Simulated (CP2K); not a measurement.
# MoCl2OF2 (SMILES [O]=[Mo]([F])([F])([Cl])[Cl]), run twice

Aim: the energy of MoCl2OF2 at IPEA1-xTB.

The results are computed with CP2K 2026.2.

3 further runs of the same task are left out: 1 that didn't finish, 2 set aside as unsound or not needed.

## 1. The molecule

MoCl2OF2 has 6 atoms, charge 0, and is taken as a singlet. As SMILES, `[O]=[Mo]([F])([F])([Cl])[Cl]`. The shape is that of a PBE0-D4/def2-TZVP optimisation.

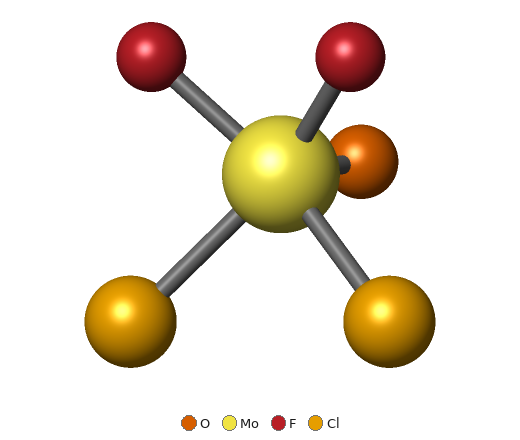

Viewed from a chosen angle; oxygen orange, molybdenum yellow, fluorine red, chlorine amber.

## 2. The input as first written

File run.inp:

```
&GLOBAL
  PROJECT run
  RUN_TYPE ENERGY
  PRINT_LEVEL MEDIUM
&END GLOBAL

&FORCE_EVAL
  METHOD Quickstep
  &DFT
    &QS
      METHOD DFT
      EPS_DEFAULT 1.0E-10
      &XTB
        GFN_TYPE TBLITE
        &TBLITE
          METHOD IPEA1
        &END TBLITE
        CHECK_ATOMIC_CHARGES F
      &END XTB
    &END QS
    &POISSON
      PERIODIC NONE
      POISSON_SOLVER ANALYTIC
    &END POISSON
    &SCF
      SCF_GUESS ATOMIC
      EPS_SCF 1.0E-06
      MAX_SCF 150
      ADDED_MOS 2
      &DIAGONALIZATION
        ALGORITHM STANDARD
      &END DIAGONALIZATION
      &MIXING
        METHOD DIRECT_P_MIXING
        ALPHA 0.4
      &END MIXING
      &SMEAR ON
        METHOD FERMI_DIRAC
        ELECTRONIC_TEMPERATURE [K] 300
      &END SMEAR
    &END SCF
    &PRINT
      &MOMENTS
        PERIODIC F
        REFERENCE COM
        MAX_MOMENT 1
      &END MOMENTS
      &MO ON
        ENERGIES T
        OCCUPATION_NUMBERS T
        NDIGITS 6
        &EACH
          QS_SCF 0
        &END EACH
        ADD_LAST NUMERIC
      &END MO
      &HIRSHFELD OFF
      &END HIRSHFELD
    &END PRINT
  &END DFT
  &SUBSYS
    &CELL
      ABC 13.3 13.7 12.7
      PERIODIC NONE
    &END CELL
    &COORD
      SCALED T
      O    0.40265789   0.49544526   0.39503150
      Mo   0.46562782   0.48858394   0.50562992
      F    0.37624436   0.44305109   0.60496850
      F    0.51522180   0.36318248   0.51240945
      Cl   0.62375564   0.53298540   0.46040157
      Cl   0.44306391   0.63681752   0.58070866
    &END COORD
  &END SUBSYS
&END FORCE_EVAL
```

Run with:

```bash
$ OMP_NUM_THREADS=1 cp2k.psmp -i run.inp -o run.out
```

What it wrote:

```text
*******************************************************************************
 *   ___                                                                       *
 *  /   \                                                                      *
 * [ABORT]                                                                     *
 *  \___/                    invalid value for enumeration:DFT                 *
 *    |                                                                        *
 *  O/|                                                                        *
 * /| |                                                                        *
 * / \                                     input/input_enumeration_types.F:215 *
 *******************************************************************************

 ===== Routine Calling Stack =====

            6 val_create_parsing
            5 section_vals_parse
            4 section_vals_parse
            3 section_vals_parse
            2 section_vals_parse
            1 read_input
```

Wall time 1.1 s (1 thread of Intel Xeon Platinum 8259CL at 2.50GHz (Skylake/Cascade Lake), shared host); peak memory 0.17 GiB.

## 3. Diagnosis

The input was rejected.

The telling line is `\___/                    invalid value for enumeration:DFT`. The fault: the keyword for the method is given a word that it doesn't take.

## 4. Second attempt

File qs.inp:

```
&FORCE_EVAL
   METHOD QUICKSTEP
   &DFT
      ! Quickstep
      &QS
         METHOD XTB
         EPS_DEFAULT 1.0E-10
         &XTB
            GFN_TYPE TBLITE
            &TBLITE
               METHOD IPEA1
            &END TBLITE
            CHECK_ATOMIC_CHARGES F
         &END XTB
      &END QS
      ! isolated system
      &POISSON
         PERIODIC NONE
         POISSON_SOLVER ANALYTIC
      &END POISSON
      ! SCF settings
      &SCF
         SCF_GUESS ATOMIC
         EPS_SCF 1.0E-06
         MAX_SCF 150
         ADDED_MOS 2
         &DIAGONALIZATION
            ALGORITHM STANDARD
         &END DIAGONALIZATION
         &MIXING
            METHOD DIRECT_P_MIXING
            ALPHA 0.4
         &END MIXING
         &SMEAR ON
            METHOD FERMI_DIRAC
            ELECTRONIC_TEMPERATURE [K] 300
         &END SMEAR
      &END SCF
      &PRINT
         &MOMENTS
            PERIODIC F
            REFERENCE COM
            MAX_MOMENT 1
         &END MOMENTS
         &MO ON
            ENERGIES T
            OCCUPATION_NUMBERS T
            NDIGITS 6
            &EACH
               QS_SCF 0
            &END EACH
            ADD_LAST NUMERIC
         &END MO
         &HIRSHFELD OFF
         &END HIRSHFELD
      &END PRINT
   &END DFT
   &SUBSYS
      &CELL
         ABC 13.3 13.7 12.7
         PERIODIC NONE
      &END CELL
      &COORD
         SCALED T
         O    0.40265789   0.49544526   0.39503150
         Mo   0.46562782   0.48858394   0.50562992
         F    0.37624436   0.44305109   0.60496850
         F    0.51522180   0.36318248   0.51240945
         Cl   0.62375564   0.53298540   0.46040157
         Cl   0.44306391   0.63681752   0.58070866
      &END COORD
   &END SUBSYS
&END FORCE_EVAL

&GLOBAL
   PROJECT_NAME qs
   RUN_TYPE ENERGY
   PRINT_LEVEL MEDIUM
&END GLOBAL
```

Run with:

```bash
$ OMP_NUM_THREADS=1 cp2k.psmp -i qs.inp > qs.out 2>&1
```

What it wrote:

```text
CP2K| version string:                                       CP2K version 2026.2
[...]
 GLOBAL| Method name                                                        CP2K
[...]
 GLOBAL| Run type                                                         ENERGY
[...]
                             - Atoms:                                          6
[...]
                             - Spherical basis functions:                     42
[...]
 Number of electrons:                                                         40
[...]
  *** SCF run converged in    17 steps ***
[...]
  Fermi energy:                                                -0.29134273627644
[...]
 TB_DIPOLE| Moment [Debye]         -0.42736972      -0.33199431      -0.36443614
 TB_DIPOLE| Derivative [a.u.]       0.00000000       0.00000000       0.00000000
[...]
 ENERGY| Total FORCE_EVAL ( QS ) energy [hartree]            -26.809008145596405
[...]
```

It took 1.2 s on 1 thread of Intel Xeon Platinum 8259CL at 2.50GHz (Skylake/Cascade Lake), shared host; peak memory 0.19 GiB.

## 5. What came out

Level: IPEA1-xTB.

| quantity | value |
| --- | --- |
| total energy | -26.80901 Eh |
| dipole moment (from atomic charges alone) | 0.65 D |
| HOMO energy | -12.91 eV |
| LUMO energy | -7.05 eV |
| HOMO–LUMO gap | 5.86 eV |

**Reading.** The dipole comes from point charges on the atoms alone, without atomic dipoles, so it is partial.
